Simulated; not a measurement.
# Calculations on H4C2O

Part 1: Relaxation

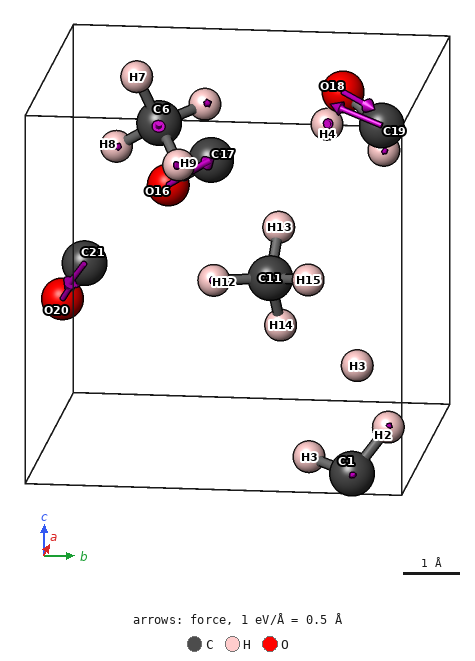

Starting geometry of an amorphous cell of composition H4C2O with the computed forces as purple arrows. A ball-and-stick model of the cell of the calculation, seen from a free direction.

The cell holds 3 CH4 + 3 CO. The run prepares the start of a later molecular dynamics calculation, from a guessed geometry.

These are results of an electronic-structure code, DFT PBE-D3(BJ), scalar-relativistic, plane waves, PAW, not measurements. (plane-wave cutoff 420 eV; k-point mesh 1 × 1 × 1; occupations fermi dirac; smearing width 0.05 eV; no spin polarisation; atoms relaxed in a fixed cell; force threshold 0.3 eV/Å; at most 15 steps)

### Is this structure relaxed? If not, where do the atoms go?

It isn't relaxed: the largest force vector, on an O atom, is 2.78 eV/Å. The final displacements have little in common with the starting forces (cosine between the two patterns 0.20). The energy falls by 1.170 eV per cell of the calculation in 11 accepted moves (14 points after the start). The largest force component goes from 2.4 to 0.098 eV/Å. The line search rejected the trial step at point 6 of the run, counted from 0. 2 steps only repeated the SCF at the same geometry. The forces were under the threshold at step 9 (counted from 0), but the run went on from there. An H atom moves most: 1.24 Å roughly along [0 3 1]. By element the largest moves are H 1.24 Å, C 1.17 Å, O 1.07 Å. The lattice vectors keep their values. Near-neighbour distances that change, for instance: C–O 1.150 → 1.135 Å, C–H 1.090 → 1.095 Å.

Limits of the set-up: the periodic images lie only 6.9 Å apart, so the values are limited by the cell's size.

Part 2: Dynamics

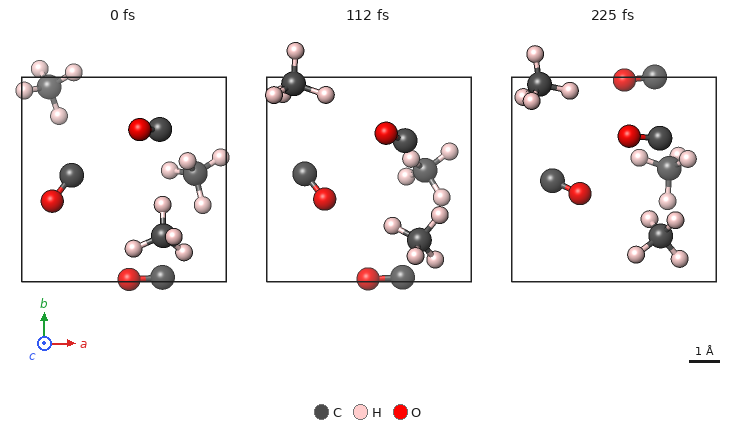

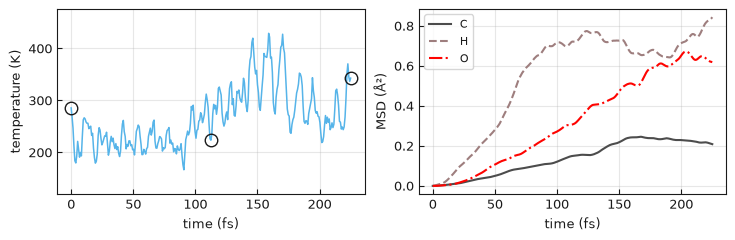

First-principles dynamics of a periodic cell with 3 CH4 + 3 CO at 0.672 g/cm³, 225 fs long. Frames and the history of the run. A ball-and-stick model of the simulation cell, seen along the c axis. Atoms that leave the cell re-enter on the other side.

Method: DFT PBE-D3(BJ), scalar-relativistic, plane waves, PAW. Settings: plane-wave cutoff 420 eV; k-point mesh 1 × 1 × 1; Fermi-Dirac smearing 0.05 eV; Langevin thermostat (NVT); set temperature 300 K; time step 0.75 fs; friction 0.02 per fs.

Input file:
```yaml
crystal:
  lattice:
    - [6.887311, 0.0, 0.0]
    - [0.0, 6.887311, 0.0]
    - [0.0, 0.0, 6.887311]
  atoms:
    - { symbol: C, position: [0.12922987, 0.94769612, 0.03305865] }
    - { symbol: H, position: [0.24967861, 1.0190461, 0.10869679] }
    - { symbol: H, position: [0.00780815, 0.93016618, 0.13419493] }
    - { symbol: H, position: [0.17759272, 0.80537743, -0.01897892] }
    - { symbol: H, position: [0.08327935, 1.03621487, -0.09059466] }
    - { symbol: C, position: [0.68764205, 0.22047883, 0.82819601] }
    - { symbol: H, position: [0.73856898, 0.21539413, 0.979028] }
    - { symbol: H, position: [0.54211324, 0.15737407, 0.81710253] }
    - { symbol: H, position: [0.78880071, 0.13915475, 0.73614891] }
    - { symbol: H, position: [0.68405666, 0.37200628, 0.77826015] }
    - { symbol: C, position: [0.84323724, 0.52465724, 0.37199455] }
    - { symbol: H, position: [0.87999287, 0.37024205, 0.38727389] }
    - { symbol: H, position: [0.80608998, 0.58539065, 0.51416154] }
    - { symbol: H, position: [0.71894463, 0.53962002, 0.27437719] }
    - { symbol: H, position: [0.96798064, 0.60321877, 0.31199011] }
    - { symbol: O, position: [0.14445878, 0.3893107, 0.74169025] }
    - { symbol: C, position: [0.23948403, 0.51573983, 0.69539894] }
    - { symbol: O, position: [0.57254282, 0.73921376, 1.00056546] }
    - { symbol: C, position: [0.67011443, 0.73984291, 0.86761552] }
    - { symbol: O, position: [0.52008384, 0.00700894, 0.39563064] }
    - { symbol: C, position: [0.68365939, 0.01686907, 0.37757153] }
basis:
  ecutwfc: 420.0
kpoints:
  mp_grid: { grid: [1, 1, 1] }
hamiltonian:
  xc: pbe
  dispersion: d3bj
scf:
  occupations: { method: fermi_dirac, width: 0.05 }
  lower_state_search: "off"
md:
  timestep: 0.75
  n_steps: 300
  ensemble: nvt_langevin
  temperature: 300.0
  initial_velocities: maxwell_boltzmann
  seed: 859679
  friction: 0.02
```

Run as
```bash
dft run input.yaml --threads 1 --pin off --max-ram 3072MiB --backend cpu --events-out ev --progress --plain --runs-dir out
```

Q: What do the frames and curves show?

A: Root-mean-square distances from the starting positions over the second half, with the common drift of all atoms taken out: H 0.85 Å, O 0.72 Å, C 0.46 Å. The heavy atoms stay within a fraction of a molecule's size of their starting places; so short a run doesn't tell a liquid from a solid. The mean temperature in the second half is 306 K (standard deviation 49 K). The potential energy in the second half lies on average 30.3 meV per atom above the first frame.

Limits of the set-up: the periodic images lie only 6.9 Å apart, so the values are limited by the cell's size.

The run took 7.1 min on 1 thread of Arm Neoverse V1, with other jobs on the host, peak memory 0.36 GiB.

Part 3: Energy conservation

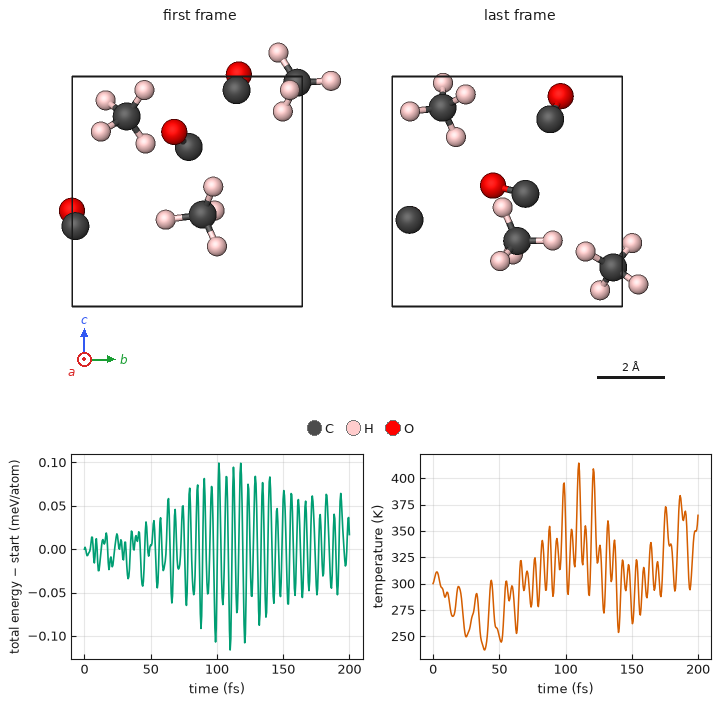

Molecular dynamics of a periodic cell with 3 CH4 + 3 CO at 0.672 g/cm³, 200 fs long. It starts from the last geometry of an earlier run, with fresh velocities. A ball-and-stick model of the simulation cell, seen along the a axis.

Level of theory: DFT PBE-D3(BJ), scalar-relativistic, plane waves, PAW. Run with plane-wave cutoff 420 eV; k-point mesh 1 × 1 × 1; Fermi-Dirac smearing 0.05 eV; constant energy (NVE); velocities drawn for 300 K; time step 0.5 fs.

**Check the integration.**

The total energy stays between −0.12 and 0.099 meV per atom of its start. A straight-line fit has a slope that amounts to +0.0092 meV per atom over 200 fs (under 0.1 % of the mean kinetic energy), and the ripple about it is 1.0 % of the kinetic energy's fluctuation. With a drift under 2 % and a ripple under 7 %, the integration is accurate. The mean temperature in the second half is 324 K (standard deviation 33 K). The potential energy in the second half lies on average 2.9 meV per atom below the first frame.

Limits of the set-up: the periodic images lie only 6.9 Å apart, so the values are limited by the cell's size.

Cost: 7.7 min on 1 thread of Arm Neoverse V1, on a shared host, peak memory 0.36 GiB.
